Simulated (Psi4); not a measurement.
**SiH2OF: property calculation**

The run: property calculation of SiH2OF, multiplicity 2, SMILES O[SiH]F. Method and program: LC-BOP/aug-cc-pVDZ-DK, UKS, DKH2 (Psi4 1.11).

The geometry comes from this level: PBE0-D4/def2-TZVP.

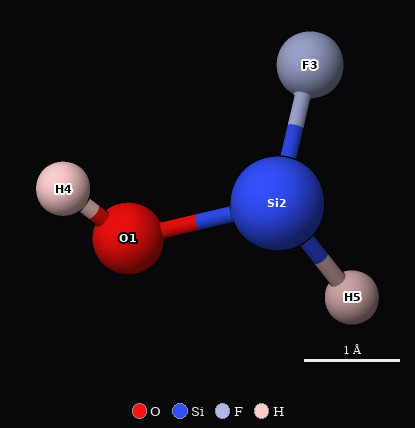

Fig. 1: The structure (ball-and-stick view, seen at a tilt; atoms are numbered from 1 in the order of the input).

The input (fh2osi.in):
```
memory 1.6 GB

molecule {
  0 2
  O     -1.16255951    -1.67165173    -0.52213133
  Si     0.53649325     0.46430571     0.93182395
  F      0.39117331     3.11143406    -0.53498147
  H     -2.95647652    -1.44582946    -0.63872743
  H      3.19136948    -0.45844756     0.76420524
  units bohr
  no_reorient
  no_com
}

set globals {
  reference uks
  relativistic dkh
  dkh_order 2
}

result, w = energy("lc-bop/aug-cc-pVDZ-DK", return_wfn=True)
oeprop(w, "DIPOLE", "LOWDIN_CHARGES")
```

Launched with:
```bash
psi4 -n 1 fh2osi.in fh2osi.out
```

Output:
```
Psi4 1.11 release

Relativistic analytic gradients are not implemented yet, re-routing to finite differences.

   => Loading Basis Set <=

    Name: AUG-CC-PVDZ-DK
    Role: ORBITAL
    Keyword: BASIS

         ---------------------------------------------------------
                                   SCF
                              UKS Reference
                        1 Threads,   1525 MiB Core
         ---------------------------------------------------------

  ==> Geometry <==

    Molecular point group: c1
    Full point group: C1

    Geometry (in Bohr), charge = 0, multiplicity = 2:

       Center              X                  Y                   Z               Mass
    ------------   -----------------  -----------------  -----------------  -----------------
         O           -1.162559510000    -1.671651730000    -0.522131330000    15.994914619570
         SI           0.536493250000     0.464305710000     0.931823950000    27.976926534650
         F            0.391173310000     3.111434060000    -0.534981470000    18.998403162730
         H           -2.956476520000    -1.445829460000    -0.638727430000     1.007825032230
         H            3.191369480000    -0.458447560000     0.764205240000     1.007825032230

  Running in c1 symmetry.

  Rotational constants: A =      0.90180  B =      0.22648  C =      0.19119 [cm^-1]
  Rotational constants: A =  27035.34182  B =   6789.70174  C =   5731.84520 [MHz]
  Nuclear repulsion =  110.136767004791039

  Charge       = 0
  Multiplicity = 2
  Electrons    = 33
  Nalpha       = 17
  Nbeta        = 16

  ==> Algorithm <==

  SCF Algorithm Type is DF.
  DIIS enabled.
  MOM disabled.
  Fractional occupation disabled.
  Guess Type is SAD.
  Energy threshold   = 1.00e-06
  Density threshold  = 1.00e-06
  Integral threshold = 1.00e-12

  ==> Primary Basis <==

  Basis Set: AUG-CC-PVDZ-DK
    Blend: AUG-CC-PVDZ-DK
    Number of shells: 39
    Number of basis functions: 91
    Number of Cartesian functions: 97
    Spherical Harmonics?: true
    Max angular momentum: 2

  ==> DFT Potential <==

   => LibXC <=

    Version 7.1.2

   => Composite Functional: LC-BOP <=

    LC-BOP GGA Exchange-Correlation Functional

    Deriv               =              1
    GGA                 =           TRUE
    Meta                =          FALSE

    Exchange Hybrid     =          FALSE
    MP2 Hybrid          =          FALSE

   => Exchange Functionals <=

    1.0000   Short-range recipe for B88 functional - erf [omega = 0.4700]

   => Exact (HF) Exchange <=

    1.0000            HF,LR [omega = 0.4700]

   => Correlation Functionals <=

    1.0000   one-parameter progressive functional (B88 version)

   => LibXC Density Thresholds  <==

    XC_HYB_GGA_XC_LC_BOP:  1.00E-14

   => Molecular Quadrature <=

    Radial Scheme          =       TREUTLER
    Pruning Scheme         =           NONE
    Nuclear Scheme         =       TREUTLER

    Blocking Scheme        =         OCTREE
    BS radius alpha        =              1
    Pruning alpha          =              1
    Radial Points          =             75
    Spherical Points       =            302
    Total Points           =         110379
    Total Blocks           =            875
    Max Points             =            256
    Max Functions          =             91
    Weights Tolerance      =       1.00E-15

   => Loading Basis Set <=

    Name: (AUG-CC-PVDZ-DK AUX)
    Role: JKFIT
    Keyword: DF_BASIS_SCF

   => Loading Basis Set <=

    Name: (AUG-CC-PVDZ-DK AUX)
    Role: DECON
    Keyword: BASIS_RELATIVISTIC

  ==> Integral Setup <==

  DFHelper Memory: AOs need 0.061 GiB; user supplied 0.851 GiB.
  SCF_SUBTYPE=INCORE selected. In-core MEM_DF algorithm will be used.
  Using in-core AOs.

  ==> MemDFJK: Density-Fitted J/K Matrices <==

    J tasked:                   Yes
    K tasked:                    No
    wK tasked:                  Yes
    Omega:                4.700E-01
    Memory [MiB]:               871
    Algorithm:                 Core
    Schwarz Cutoff:           1E-12
    Mask sparsity (%):       0.0000
    Fitting Condition:        1E-10

   => Auxiliary Basis Set <=

  Basis Set: (AUG-CC-PVDZ-DK AUX)
    Blend: DEF2-UNIVERSAL-JKFIT
    Number of shells: 100
    Number of basis functions: 318
    Number of Cartesian functions: 381
    Spherical Harmonics?: true
    Max angular momentum: 4

  Cached 100.0% of DFT collocation blocks in 0.266 [GiB].

    Computing 2-order Douglas-Kroll-Hess integrals.
    Adding Douglas-Kroll-Hess corrections to the potential integrals.
  Minimum eigenvalue in the overlap matrix is 8.1224379445E-04.
  Reciprocal condition number of the overlap matrix is 1.1595692297E-04.
    Using symmetric orthogonalization.

  ==> Pre-Iterations <==

  SCF Guess: Superposition of Atomic Densities via on-the-fly atomic UHF (no occupation information).

   -------------------------
    Irrep   Nso     Nmo
   -------------------------
     A         91      91
   -------------------------
    Total      91      91
   -------------------------

  ==> Iterations <==

                           Total Energy        Delta E     RMS |[F,P]|

   @DF-UKS iter SAD:  -465.27600796711545   -4.65276e+02   0.00000e+00
   @DF-UKS iter   1:  -465.85508021473458   -5.79072e-01   7.47319e-03 DIIS/ADIIS
   @DF-UKS iter   2:  -465.83365505611067    2.14252e-02   8.23805e-03 DIIS/ADIIS
   @DF-UKS iter   3:  -466.02440763345504   -1.90753e-01   3.39257e-04 DIIS/ADIIS
   @DF-UKS iter   4:  -466.02515046532727   -7.42832e-04   2.07855e-04 DIIS/ADIIS
   @DF-UKS iter   5:  -466.02530514679211   -1.54681e-04   7.40903e-05 DIIS
   @DF-UKS iter   6:  -466.02533770041947   -3.25536e-05   1.68852e-05 DIIS
   @DF-UKS iter   7:  -466.02534204765112   -4.34723e-06   4.79589e-06 DIIS
   @DF-UKS iter   8:  -466.02534253483856   -4.87187e-07   1.51543e-06 DIIS
   @DF-UKS iter   9:  -466.02534259249398   -5.76554e-08   5.03918e-07 DIIS
  Energy and wave function converged.

  ==> Post-Iterations <==

   Electrons on quadrature grid:
      Nalpha   =   16.9999833789 ; deviation = -1.662e-05
      Nbeta    =   15.9999823404 ; deviation = -1.766e-05
      Ntotal   =   32.9999657193 ; deviation = -3.428e-05

   @Spin Contamination Metric:   2.337747510E-03
   @S^2 Expected:                7.500000000E-01
   @S^2 Observed:                7.523377475E-01
   @S   Expected:                5.000000000E-01
   @S   Observed:                5.000000000E-01

    Orbital Energies [Eh]
    ---------------------

    Alpha Occupied:

       1A    -65.949318     2A    -24.557252     3A    -19.058565
       4A     -5.414282     5A     -3.800790     6A     -3.800034
       7A     -3.797029     8A     -1.347080     9A     -1.192588
      10A     -0.746555    11A     -0.661677    12A     -0.605120
      13A     -0.595934    14A     -0.554527    15A     -0.524111
      16A     -0.501174    17A     -0.334825

    Alpha Virtual:

      18A      0.030815    19A      0.051857    20A      0.053460
      21A      0.064605    22A      0.076302    23A      0.119811
      24A      0.140744    25A      0.150474    26A      0.187351
      27A      0.197217    28A      0.208114    29A      0.213651
      30A      0.221535    31A      0.253085    32A      0.277832
      33A      0.301430    34A      0.310205    35A      0.325947
      36A      0.341958    37A      0.344435    38A      0.364912
      39A      0.386003    40A      0.400188    41A      0.430969
      42A      0.484819    43A      0.509662    44A      0.514918
      45A      0.547640    46A      0.559974    47A      0.604615
      48A      0.630456    49A      0.649301    50A      0.664298
      51A      0.692531    52A      0.746274    53A      0.803294
      54A      0.887355    55A      0.907554    56A      0.947576
      57A      1.042004    58A      1.090296    59A      1.132637
      60A      1.166615    61A      1.269146    62A      1.309530
      63A      1.325581    64A      1.396329    65A      1.430327
      66A      1.448093    67A      1.482027    68A      1.496507
      69A      1.532487    70A      1.592330    71A      1.723385
      72A      1.859354    73A      1.918352    74A      1.987222
      75A      2.043587    76A      2.099242    77A      2.204095
      78A      2.274421    79A      2.517974    80A      2.722019
      81A      2.905178    82A      3.404893    83A      3.407890
      84A      3.448627    85A      3.481238    86A      3.942221
      87A      4.584098    88A      4.596070    89A      4.679994
      90A      4.722500    91A      4.764430

    Beta Occupied:

       1A    -65.946786     2A    -24.555158     3A    -19.056036
       4A     -5.410778     5A     -3.798215     6A     -3.795020
       7A     -3.792336     8A     -1.342546     9A     -1.186902
      10A     -0.734951    11A     -0.654081    12A     -0.600225
      13A     -0.583617    14A     -0.532252    15A     -0.508341
      16A     -0.493940

    Beta Virtual:

      17A     -0.020503    18A      0.034027    19A      0.053459
      20A      0.054960    21A      0.067804    22A      0.078069
      23A      0.125647    24A      0.151292    25A      0.160243
      26A      0.193849    27A      0.197732    28A      0.212099
      29A      0.215640    30A      0.227115    31A      0.259031
      32A      0.280521    33A      0.302186    34A      0.311700
      35A      0.327791    36A      0.343327    37A      0.347330
      38A      0.367948    39A      0.392666    40A      0.402306
      41A      0.434834    42A      0.487804    43A      0.512614
      44A      0.522593    45A      0.551592    46A      0.564313
      47A      0.606951    48A      0.638584    49A      0.659789
      50A      0.675959    51A      0.697999    52A      0.757134
      53A      0.814166    54A      0.892140    55A      0.911404
      56A      0.953279    57A      1.044991    58A      1.095348
      59A      1.139738    60A      1.174885    61A      1.271835
      62A      1.313401    63A      1.329375    64A      1.398319
      65A      1.434528    66A      1.451354    67A      1.484540
      68A      1.499471    69A      1.535739    70A      1.598307
      71A      1.728111    72A      1.870984    73A      1.926556
      74A      1.988953    75A      2.047765    76A      2.106119
      77A      2.208697    78A      2.278957    79A      2.522004
      80A      2.724584    81A      2.909494    82A      3.410936
      83A      3.413752    84A      3.452603    85A      3.485485
      86A      3.944888    87A      4.587798    88A      4.600319
      89A      4.684954    90A      4.724704    91A      4.768300

    Final Occupation by Irrep:
              A
    DOCC [    16 ]
    SOCC [     1 ]
    NA   [    17 ]
    NB   [    16 ]

  @DF-UKS Final Energy:  -466.02534259249398

   => Energetics <=

    Nuclear Repulsion Energy =            110.1367670047910394
    One-Electron Energy =                -865.0560389043794203
    Two-Electron Energy =                 321.3465757024848699
    DFT Exchange-Correlation Energy =     -32.4526463953904738
    Empirical Dispersion Energy =           0.0000000000000000
    VV10 Nonlocal Energy =                  0.0000000000000000
    Total Energy =                       -466.0253425924939847

  UHF NO Occupations:
  HONO-2 :   15  A 1.9997242
  HONO-1 :   16  A 1.9992334
  HONO-0 :   17  A 1.0000000
  LUNO+0 :   18  A 0.0007666
  LUNO+1 :   19  A 0.0002758
  LUNO+2 :   20  A 0.0001024
  LUNO+3 :   21  A 0.0000103

Computation Completed

Properties will be evaluated at   0.000000,   0.000000,   0.000000 [a0]

Properties computed using the SCF density matrix

 Multipole Moments:

 ------------------------------------------------------------------------------------
     Multipole            Electronic (a.u.)      Nuclear  (a.u.)        Total (a.u.)
 ------------------------------------------------------------------------------------

 L = 1.  Multiply by 2.5417464519 to convert [e a0] to [Debye]
 Dipole X            :         -2.3836779            1.9658822           -0.4177957
 Dipole Y            :        -19.4652622           19.2256956           -0.2395666
 Dipole Z            :         -3.9091028            4.1791292            0.2700265
 Magnitude           :                                                    0.5521410

 ------------------------------------------------------------------------------------

	total time  =          6 seconds =       0.10 minutes

Properties will be evaluated at   0.000000,   0.000000,   0.000000 [a0]
OEProp: No title given, name of density matrix used for the following properties is 'SCF alpha density'

 Multipole Moments:

 ------------------------------------------------------------------------------------
     Multipole            Electronic (a.u.)      Nuclear  (a.u.)        Total (a.u.)
 ------------------------------------------------------------------------------------

 L = 1.  Multiply by 2.5417464519 to convert [e a0] to [Debye]
 Dipole X            :         -2.3836779            1.9658822           -0.4177957
 Dipole Y            :        -19.4652622           19.2256956           -0.2395666
 Dipole Z            :         -3.9091028            4.1791292            0.2700265
 Magnitude           :                                                    0.5521410

 ------------------------------------------------------------------------------------
  Lowdin Charges: (a.u.)
   Center  Symbol    Alpha    Beta     Spin     Total
       1     O     4.13659  4.02611  0.11048 -0.16271
       2    SI     6.96383  6.28359  0.68024  0.75257
       3     F     4.70448  4.61962  0.08487 -0.32410
       4     H     0.57327  0.56254  0.01073 -0.13580
       5     H     0.62182  0.50814  0.11368 -0.12997

  Total alpha = 17.00000, Total beta = 16.00000, Total charge = -0.00000

    Psi4 run time: 0:00:05.51
```

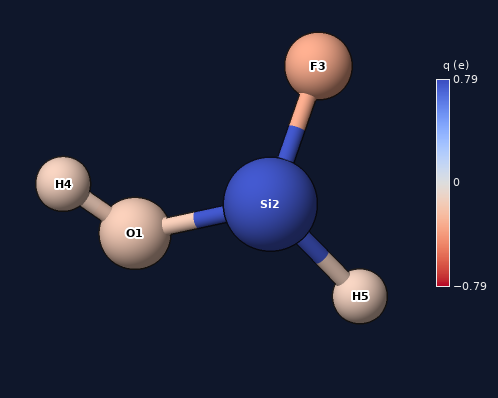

Fig. 2: Löwdin charges, as the colour of each atom (ball-and-stick view, seen on its broad side; atoms are numbered from 1 in the order of the input). By element: O −0.16, Si +0.75, F −0.32 and H −0.14 to −0.13 e.

Key numbers:

| quantity | value |
| --- | --- |
| outcome | converged |
| total energy | −466.025343 hartree |
| basis functions | 91 |
| ⟨S²⟩ | 0.752 |
| dipole moment | 1.40 D |
| hardware | 1 thread of Intel Xeon @ 2.90GHz (Ice Lake), 16 GiB of memory available, shared host |
| wall time | 6.9 s |
| peak memory | 0.6 GiB |
